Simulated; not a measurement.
**SPW92/6-311G run of C2H7N (ethanamine)**

Aim: the energy change on altering one bond length of C2H7N (ethanamine) at SPW92/6-311G, from 2 runs. 

Program for the calculation: unnamed code.

**1. The molecule**

C2H7N: 10 atoms, total charge 0, spin state singlet. As SMILES, `CCN`. Geometry: relaxed at PBE0-D4/def2-TZVP.

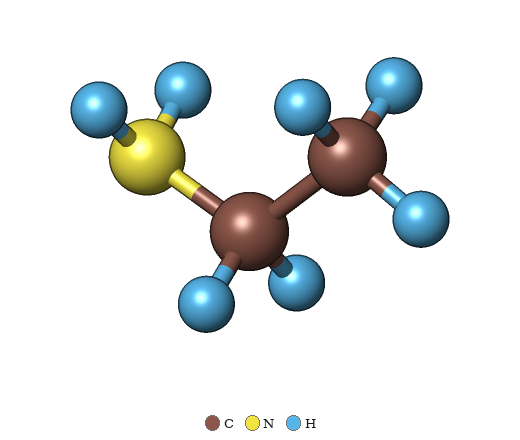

Viewed from a chosen angle; carbon brown, nitrogen yellow, hydrogen blue.

**2. Energy and forces at SPW92/6-311G**

molecule.yaml reads:

```yaml
crystal:
  periodic: [false, false, false]
  atoms:
    - {symbol: C, position_ang: [-0.786000, 0.493000, -0.521100]}
    - {symbol: C, position_ang: [0.079100, -0.652700, -0.018000]}
    - {symbol: "N", position_ang: [1.196800, -0.274900, 0.831400]}
    - {symbol: H, position_ang: [-1.603400, 0.130900, -1.151600]}
    - {symbol: H, position_ang: [-0.194800, 1.198600, -1.112400]}
    - {symbol: H, position_ang: [-1.227000, 1.045500, 0.313900]}
    - {symbol: H, position_ang: [0.480900, -1.211500, -0.869300]}
    - {symbol: H, position_ang: [-0.539300, -1.362800, 0.540400]}
    - {symbol: H, position_ang: [0.864200, 0.221000, 1.650200]}
    - {symbol: H, position_ang: [1.812700, 0.361800, 0.339500]}
basis:
  gaussian: {orbitals: 6-311G.json}
magnetization: {spin_polarized: false, initial_magnetization: 0}
hamiltonian: {xc: {name: SPW92}}
output: {forces: true}
```

The basis set 6-311G is read from a file made from the Basis Set Exchange's data (not shown).

Launch:

```console
$ dft run molecule.yaml --threads 1 --pin off --max-ram 2610MiB --events-out events.jsonl --progress --plain --runs-dir runs
```

Standard output:

```text
Warning: RAYON_NUM_THREADS=1 ignored (pool sized by the plan → 1); use --threads N
Functional definition: SPW92
  name "SPW92"
  exchange = slater_x
  correlation = pw_c
714 factors; their error is unknown
mean field evaluation 1: about -3631.5399 eV, gradient 7.7e1 eV
mean field evaluation 2: about -3601.1382 eV, gradient 1.3e2 eV
mean field evaluation 4: about -3644.1474 eV, gradient 1.4e1 eV
mean field evaluation 8: about -3644.5352 eV, gradient 1.0e-1 eV
mean field evaluation 16: about -3644.4973 eV, gradient 3.5e-5 eV
mean field -3644.49730084 eV, -133.9328054769 hartree, gradient 3.5e-5 eV, S^2 0.000000; 0 other end points of the search recorded, 0 dependent functions left out
the calculation of the forces begins
reference -3644.49733184 eV, -133.9328066162 hartree; 13, 13 occupied and 47, 47 virtual orbitals, 714 factors
Total energy: -3644.49733184 eV, -133.9328066162 hartree
Atom 0 at    -0.786000     0.493000    -0.521100 Å, force     0.213288    -0.272550     0.123891 eV/Å
Atom 1 at     0.079100    -0.652700    -0.018000 Å, force    -0.084342     0.044433    -0.055728 eV/Å
Atom 2 at     1.196800    -0.274900     0.831400 Å, force    -0.334922     0.110325    -0.223851 eV/Å
Atom 3 at    -1.603400     0.130900    -1.151600 Å, force    -0.253719    -0.092282    -0.193175 eV/Å
Atom 4 at    -0.194800     1.198600    -1.112400 Å, force     0.190363     0.206506    -0.171115 eV/Å
Atom 5 at    -1.227000     1.045500     0.313900 Å, force    -0.122370     0.160584     0.260616 eV/Å
Atom 6 at     0.480900    -1.211500    -0.869300 Å, force     0.084239    -0.177553    -0.243457 eV/Å
Atom 7 at    -0.539300    -1.362800     0.540400 Å, force    -0.184138    -0.216899     0.127914 eV/Å
Atom 8 at     0.864200     0.221000     1.650200 Å, force    -0.141406     0.059583     0.721540 eV/Å
Atom 9 at     1.812700     0.361800     0.339500 Å, force     0.633009     0.177853    -0.346635 eV/Å
Dipole moment:    -0.150189     0.280397    -0.078552 e Å
```

Run time: 0.48 s. Hardware: 1 thread of Intel Xeon 6975P-C (Granite Rapids), shared host.

**3. The distorted shape, same level**

molecule.yaml reads:

```yaml
crystal:
  periodic: [false, false, false]
  atoms:
    - {symbol: C, position_ang: [-1.132029, 0.951265, -0.722333]}
    - {symbol: C, position_ang: [0.079100, -0.652700, -0.018000]}
    - {symbol: "N", position_ang: [1.196800, -0.274900, 0.831400]}
    - {symbol: H, position_ang: [-1.949429, 0.589165, -1.352833]}
    - {symbol: H, position_ang: [-0.540829, 1.656865, -1.313633]}
    - {symbol: H, position_ang: [-1.573029, 1.503765, 0.112667]}
    - {symbol: H, position_ang: [0.480900, -1.211500, -0.869300]}
    - {symbol: H, position_ang: [-0.539300, -1.362800, 0.540400]}
    - {symbol: H, position_ang: [0.864200, 0.221000, 1.650200]}
    - {symbol: H, position_ang: [1.812700, 0.361800, 0.339500]}
basis:
  gaussian: {orbitals: 6-311G.json}
magnetization: {spin_polarized: false, initial_magnetization: 0}
hamiltonian: {xc: {name: SPW92}}
output: {forces: true}
```

The basis set 6-311G is read from a file made from the Basis Set Exchange's data (not shown).

Launch:

```console
$ dft run molecule.yaml --threads 1 --pin off --max-ram 2610MiB --events-out events.jsonl --progress --plain --runs-dir runs
```

Standard output:

```text
Warning: RAYON_NUM_THREADS=1 ignored (pool sized by the plan → 1); use --threads N
[... 4 set-up lines as earlier in the session ...]
714 factors; their error is unknown
mean field evaluation 1: about -3631.6896 eV, gradient 7.1e1 eV
mean field evaluation 2: about -3616.1890 eV, gradient 1.0e2 eV
mean field evaluation 4: about -3642.3265 eV, gradient 1.1e1 eV
mean field evaluation 8: about -3642.5778 eV, gradient 1.4e-1 eV
mean field -3642.57780958 eV, -133.8622654742 hartree, gradient 5.2e-5 eV, S^2 0.000000; 0 other end points of the search recorded, 0 dependent functions left out
the calculation of the forces begins
reference -3642.57784214 eV, -133.8622666708 hartree; 13, 13 occupied and 47, 47 virtual orbitals, 714 factors
Total energy: -3642.57784214 eV, -133.8622666708 hartree
Atom 0 at    -1.132029     0.951265    -0.722333 Å, force     1.324008    -1.974845     0.744966 eV/Å
Atom 1 at     0.079100    -0.652700    -0.018000 Å, force    -0.294553     1.667201    -0.033623 eV/Å
Atom 2 at     1.196800    -0.274900     0.831400 Å, force    -1.453579     0.429128    -0.999151 eV/Å
Atom 3 at    -1.949429     0.589165    -1.352833 Å, force    -0.041903    -0.548663    -0.088862 eV/Å
Atom 4 at    -0.540829     1.656865    -1.313633 Å, force     0.614593    -0.150360    -0.073007 eV/Å
Atom 5 at    -1.573029     1.503765     0.112667 Å, force     0.141017    -0.220187     0.580988 eV/Å
Atom 6 at     0.480900    -1.211500    -0.869300 Å, force    -0.227354     0.415285    -0.599083 eV/Å
Atom 7 at    -0.539300    -1.362800     0.540400 Å, force    -0.678351     0.348820     0.024684 eV/Å
Atom 8 at     0.864200     0.221000     1.650200 Å, force    -0.078976    -0.042267     0.755346 eV/Å
Atom 9 at     1.812700     0.361800     0.339500 Å, force     0.695099     0.075888    -0.312258 eV/Å
Dipole moment:     0.029744     0.206167     0.043705 e Å
```

It took 0.46 s on 1 thread of Intel Xeon 6975P-C (Granite Rapids), shared host.

**4. Summary of results**

Level: SPW92/6-311G.

```
                                                         quantity          value
                                        first shape: total energy  -133.93281 Eh
                                       first shape: dipole moment         1.57 D
                            first shape: largest force on an atom     0.743 eV/Å
                                    distorted shape: total energy  -133.86227 Eh
                                   distorted shape: dipole moment         1.02 D
                        distorted shape: largest force on an atom     2.492 eV/Å
energy change with the C1–C2 bond stretched from 1.521 to 2.130 Å       1.919 eV
```

What this shows: One bond (distorted shape) is far stretched, which a spin-restricted single reference describes badly; a broken-symmetry solution may lie lower. With the C1–C2 bond stretched from 1.521 to 2.130 Å the energy rises by 1.92 eV (44 kcal/mol). The first shape isn't relaxed at this level, so the change isn't measured from a minimum. The largest force (first shape) is 0.74 eV/Å: the shape isn't a stationary point for this species at this level. Mulliken charges (distorted shape) run from -0.70 on N3 to +0.32 on H10; they depend strongly on the basis.
